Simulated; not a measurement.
## Pa: atomic calculation

- system: a free Pa atom in the configuration [Rn] 5f2 6d1 7s2 (high spin).
- method: scalar-relativistic Kohn-Sham, PBE, spin-polarised, spherical densities, point nucleus (the in-house radial solver)

Input file:
```
Z 91
configuration [Rn] 5f2 6d1 7s2
relativity scalar-relativistic
functional pbe,pbe
spin polarised
nucleus point
c 137.035999084
max_iterations 59
```

Energies in input and log are in hartree, lengths in bohr.

Hardware: 1 thread of Intel Xeon, 163 GiB of memory available, shared host.

Launched within a batch (the task file carries these settings):
```bash
python <driver script> task.json out
```

The program's output:
```
1s      1   1.0000       -4154.67986054
2s      1   1.0000        -773.54888696
2p      1   3.0000        -644.60207190
3s      1   1.0000        -194.54380090
3p      1   3.0000        -158.66648261
3d      1   5.0000        -127.12363404
4s      1   1.0000         -49.19602125
4p      1   3.0000         -37.47741574
4d      1   5.0000         -25.53783266
4f      1   7.0000         -12.81806537
5s      1   1.0000         -10.83234621
5p      1   3.0000          -7.24423714
5d      1   5.0000          -3.43340472
5f      1   2.0000          -0.10262930
6s      1   1.0000          -1.69600494
6p      1   3.0000          -0.83994154
6d      1   1.0000          -0.09858693
7s      1   1.0000          -0.16117123
1s      2   1.0000       -4154.67992613
2s      2   1.0000        -773.54842251
2p      2   3.0000        -644.60168715
3s      2   1.0000        -194.53823802
3p      2   3.0000        -158.66069593
3d      2   5.0000        -127.11901958
4s      2   1.0000         -49.19204888
4p      2   3.0000         -37.47411296
4d      2   5.0000         -25.53423640
4f      2   7.0000         -12.81245146
5s      2   1.0000         -10.81260136
5p      2   3.0000          -7.21744481
5d      2   5.0000          -3.39817227
5f      2   0.0000          -0.05917707
6s      2   1.0000          -1.64941644
6p      2   3.0000          -0.79576101
6d      2   0.0000          -0.06897834
7s      2   1.0000          -0.13990998
Etot -27205.94239140923
Ekin 31893.533988090312
Encl -68783.39979199285
Eh 10146.629931378124
Exc -462.7065188848121
err 1.715126109018686e-09
it 15
```

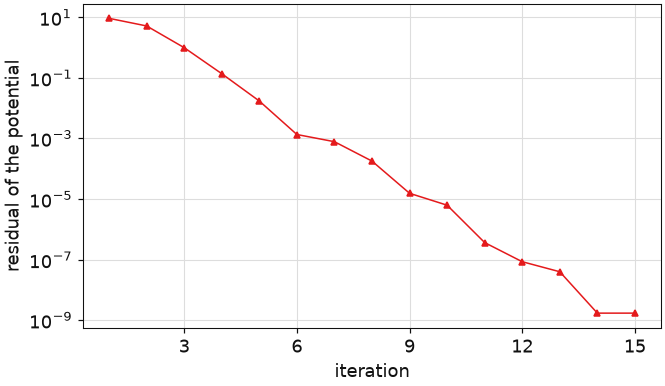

**Figure 1.** Convergence: residual of the potential against the iteration. The residual falls almost steadily, with no more than small rises or pauses. It goes from 9.2 to 1.7×10⁻⁹ in 15 steps.

Orbitals:

```tsv
orbital	occupation	energy (eV)	⟨r⟩ (bohr)	outer maximum (bohr)
1s down	1	−113054.6	0.01386	0.00827
1s up	1	−113054.6	0.01386	0.00827
2s up	1	−21049.3	0.05821	0.0491
2s down	1	−21049.3	0.05821	0.0491
2p up	3	−17540.5	0.05413	0.0418
2p down	3	−17540.5	0.05413	0.0418
3s up	1	−5293.8	0.1502	0.139
3s down	1	−5293.7	0.1502	0.139
3p up	3	−4317.5	0.1543	0.141
3p down	3	−4317.4	0.1543	0.141
3d up	5	−3459.2	0.1403	0.116
3d down	5	−3459.1	0.1403	0.116
4s up	1	−1338.7	0.3258	0.309
4s down	1	−1338.6	0.3258	0.309
4p up	3	−1019.8	0.3506	0.330
4p down	3	−1019.7	0.3506	0.330
4d up	5	−694.920	0.3642	0.334
4d down	5	−694.822	0.3642	0.334
4f up	7	−348.797	0.3623	0.291
4f down	7	−348.645	0.3622	0.291
5s up	1	−294.763	0.6821	0.646
5s down	1	−294.226	0.6816	0.646
5p up	3	−197.126	0.7685	0.718
5p down	3	−196.397	0.7675	0.718
5d up	5	−93.428	0.9075	0.816
5d down	5	−92.469	0.9058	0.814
6s up	1	−46.151	1.509	1.38
6s down	1	−44.883	1.510	1.38
6p up	3	−22.856	1.862	1.65
6p down	3	−21.654	1.868	1.65
7s up	1	−4.386	4.081	3.52
7s down	1	−3.807	4.225	3.61
5f up	2	−2.793	1.605	1.11
6d up	1	−2.683	3.262	2.45
6d down	0	−1.877	3.483	2.50
5f down	0	−1.610	1.639	1.11
```

Slater integrals of the outer shells (hartree):

```
 integral   value
F0(6d,6d)  0.2792
F2(6d,6d)  0.1423
F4(6d,6d)  0.0927
F0(6d,5f)  0.3470
F2(6d,5f)  0.1187
F4(6d,5f)  0.0653
G1(6d,5f)  0.0876
G3(6d,5f)  0.0601
G5(6d,5f)  0.0438
F0(6d,7s)  0.2418
G2(6d,7s)  0.0967
F0(6d,6p)  0.3406
F2(6d,6p)  0.1485
G1(6d,6p)  0.1524
G3(6d,6p)  0.0949
F0(5f,5f)  0.5780
F2(5f,5f)  0.2775
F4(5f,5f)  0.1777
F6(5f,5f)  0.1292
F0(5f,7s)  0.2762
```

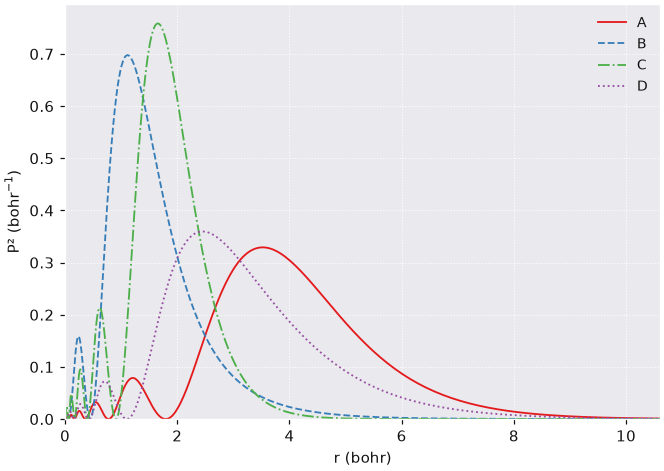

**Figure 2.** The radial probability densities P² of 7s up, 6d up, 5f up and 6p up. A is 7s up; B is 5f up; C is 6p up; D is 6d up. 5f up: outer maximum at 1.11 bohr, ⟨r⟩ = 1.60 bohr, 1 node, eigenvalue −2.79 eV; 6p up: outer maximum at 1.65 bohr, ⟨r⟩ = 1.86 bohr, 4 nodes, eigenvalue −22.9 eV; 6d up: outer maximum at 2.45 bohr, ⟨r⟩ = 3.26 bohr, 3 nodes, eigenvalue −2.68 eV; 7s up: outer maximum at 3.52 bohr, ⟨r⟩ = 4.08 bohr, 6 nodes, eigenvalue −4.39 eV. The innermost lobes are too small to be seen at this scale.

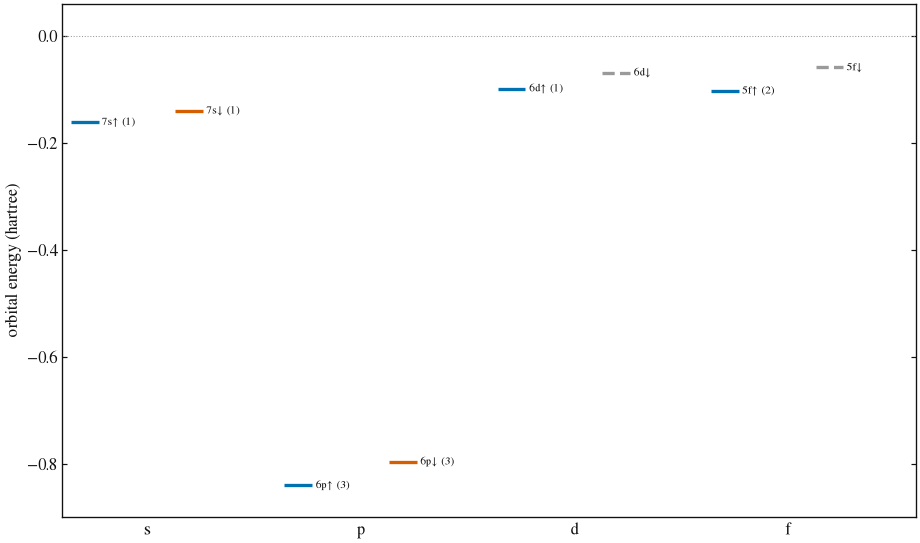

**Figure 3.** The outer levels are drawn by angular momentum (occupations in brackets, up spins at the left of each column and down spins at the right, empty levels dashed). The highest occupied level is 6d up at −0.0986 hartree. The highest 4 occupied levels, from the top down, are 6d up (−0.0986 hartree), 5f up (−0.103 hartree), 7s down (−0.140 hartree), 7s up (−0.161 hartree). The lowest empty level drawn is 6d down at −0.0690 hartree. The largest exchange splitting (down less up) among the shells drawn in both spins is that of 6p, 0.0442 hartree.

Results in brief:

| quantity | value |
| --- | --- |
| outcome | converged |
| total energy | −27205.9424 hartree |
| kinetic energy | 31893.5340 hartree |
| electron–nucleus energy | −68783.3998 hartree |
| Hartree energy | 10146.6299 hartree |
| exchange–correlation energy | −462.706519 hartree |
| radius at density 0.001 e/bohr³ | 5.41 bohr |
| SCF iterations | 15 |
| wall time | 0.62 s |
